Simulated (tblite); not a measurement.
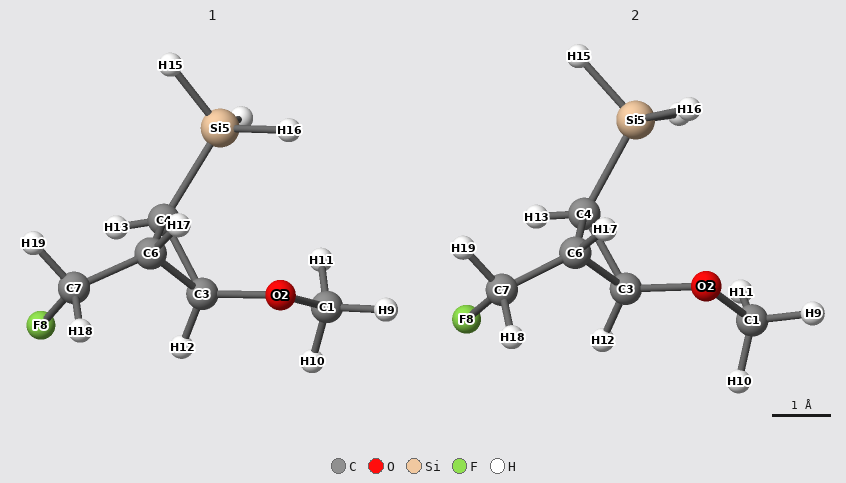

Two geometries of C5H11FOSi, drawn at one scale. One is the start of a relaxation, the other its converged end. Style: ball-and-stick. Shown at a tilt.

Theory: tblite, GFN2-xTB geometry optimisation, gas phase. 

Which one is relaxed?

Structure 1 is the relaxed one. The energy falls by 0.185 eV in 109 geometry steps. The atom that moves furthest after the best rigid fit is an H atom (0.67 Å). By element the largest moves are H 0.67 Å, C 0.24 Å, O 0.22 Å, Si 0.21 Å, F 0.12 Å. Some distances before and after: C–O 1.424 → 1.391 Å, H–Si 1.488 → 1.460 Å, C–C 1.484 → 1.509 Å, C–C 1.515 → 1.491 Å. Among the angles between lasting bonds that change: O–C–H 118.4° → 113.6°, Si–C–H 112.9° → 116.5°, C–C–H 117.2° → 114.5°. Among other motions, torsion angles change about C–O by about 25°, C–Si by about 20°.

The GFN2-xTB geometry optimisation behind this (19 atoms in its input) needed 1.3 s on one thread of Arm Neoverse N1, with a peak memory of 0.18 GiB. The host was shared, so the time is rough.
